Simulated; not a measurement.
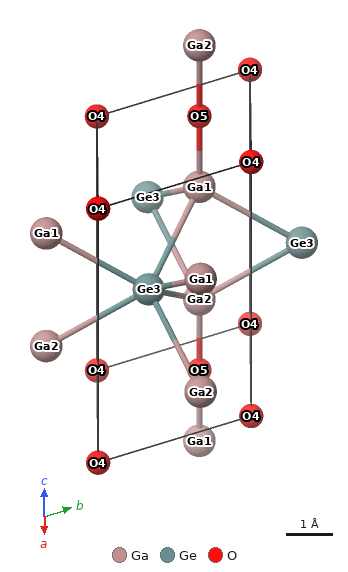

Starting structure of crystalline Ga2GeO2 (a generated structure, set up in P-6m2). Style: ball-and-stick. Shown: the cell of the calculation, from a free direction.

Theory: DFT PBE, scalar-relativistic, plane waves, PAW.

The input:
```yaml
crystal:
  lattice:
    - [3.8711856563, 0.0, 0.0]
    - [-1.9355928282, 3.3525451212, 0.0]
    - [0.0, 0.0, 6.4836943124]
  atoms:
    - { symbol: Ga, position: [0.3333333333, 0.6666666667, 0.7216848201] }
    - { symbol: Ga, position: [0.3333333333, 0.6666666667, 0.2783151799] }
    - { symbol: Ge, position: [0.6666666667, 0.3333333333, 0.5] }
    - { symbol: O, position: [0.0, 0.0, 0.0] }
    - { symbol: O, position: [0.3333333333, 0.6666666667, 0.0] }
basis:
  ecutwfc: 420
kpoints:
  mp_grid: { grid: [12, 12, 6] }
hamiltonian:
  xc: pbe
scf:
  occupations: { method: gaussian, width: 0.1 }
output:
  forces: true
  stress: true
  eigenvalues: true
  write_density: true
  write_potential: true
  elf: true
  volumetric_format: npy
relax:
  adjacent_minimum: "off"
  f_tol: 0.01
  max_steps: 80
  cell: { stress_tol: 0.05 }
```

Command:
```bash
dft run input.yaml --threads 1 --pin off --max-ram 2560MiB --backend cpu --events-out ev --progress --plain --runs-dir out
```

**Where does the relaxation end?**

The largest moves relative to the cell, 0.037 Å, are those of Ga1 and Ga2. Ga2 goes along −c. Ge and O stay in place. Cell: a = b 3.871 → 3.828 Å (−1.1 %), c 6.484 → 6.636 Å (+2.4 %). Volume +0.1 %. Some distances before and after: Ga1–Ge3 2.657 → 2.675 Å, Ga1–O5 1.805 → 1.810 Å. Bond angles that change, for instance: Ga1–Ge3–Ga2 65.5° → 68.6°, Ge3–Ga1–Ge3 93.5° → 91.4°, Ga1–Ge3–Ga1 93.5° → 91.4°. The space group stays P-6m2 (No. 187). After 5 accepted moves (8 points after the start) the energy has fallen by 13.7 meV per cell of the calculation. Largest force component: 0.09 eV/Å at the start, 0.00014 eV/Å at the end. The pressure goes from 0.22 to 0.00 GPa. The line search rejected the trial step at point 4 of the run, counted from 0. The SCF was repeated twice at an unchanged geometry on a basis and grid sized afresh for the cell, which shifted the energy by 0.8 meV per cell of the calculation at most. The run took 5.6 min on 1 thread of Intel(R) Xeon(R) Processor @ 2.50GHz (Skylake/Cascade Lake), with other jobs on the host, peak memory 0.49 GiB.

Final geometry:

```
Ga Ge O
1.0
     3.82812    0.00000    0.00000
    -1.91406    3.31525    0.00000
     0.00000    0.00000    6.63611
Ga Ge O
2 1 2
Direct
  0.33333 0.66667 0.72720
  0.33333 0.66667 0.27280
  0.66667 0.33333 0.50000
  0.00000 0.00000 0.00000
  0.33333 0.66667 0.00000
```

After the run, drawn alike:

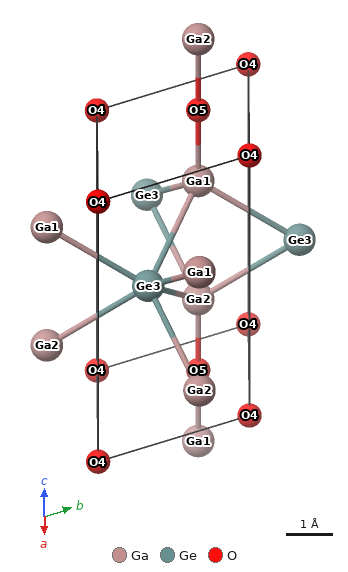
